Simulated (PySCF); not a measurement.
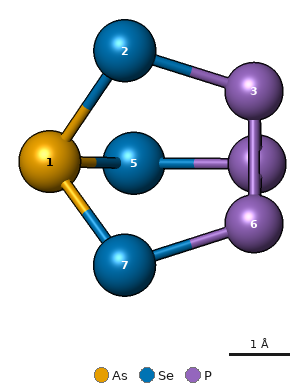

AsP3Se3, before the relaxation. Style: ball-and-stick. Shown at a tilt.

The start comes from GFN2-xTB. Its atoms were then displaced at random by about 0.03 Å.

The calculation used PBE0-D3(BJ)/def2-SVP geometry optimisation, gas phase (PySCF 2.14.0, density-fitted response routines).

```xyz
7

As    0.4794   -1.7393    0.9726
Se    0.5191    0.4575    2.0777
P    -0.1332    1.8461    0.3669
P    -1.3792    0.7353   -0.9429
Se   -1.7747   -1.3442   -0.0420
P     0.6583    0.9583   -1.5163
Se    1.7222   -1.0158   -0.9845
```

**What does the optimiser find from here?**

The largest move after the best rigid fit is that of As1, 0.11 Å. By element the largest moves are As 0.11 Å, P 0.10 Å, Se 0.07 Å. Among the contacts that change: As1–Se5 2.503 → 2.376 Å, P3–P4 2.122 → 2.249 Å, P4–P6 2.128 → 2.249 Å, As1–Se2 2.459 → 2.373 Å. Among the angles between lasting bonds that change: Se5–P4–P6 111.4° → 106.9°, Se2–As1–Se5 93.2° → 96.7°, P3–P4–P6 63.2° → 60.0°. The energy falls by 0.392 eV in 11 geometry steps. Cost: 6 min on 1 thread of Intel(R) Xeon(R) Platinum 8488C, with other jobs on the host.

Final geometry:

```xyz
7

As    0.4318   -1.6469    0.9348
Se    0.5135    0.4418    2.0573
P    -0.0671    1.8304    0.4037
P    -1.4731    0.6969   -0.9369
Se   -1.7066   -1.3440   -0.0549
P     0.6909    0.9195   -1.5095
Se    1.7023   -0.9997   -0.9631
```

After the run, drawn alike:

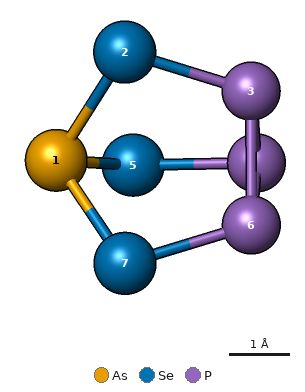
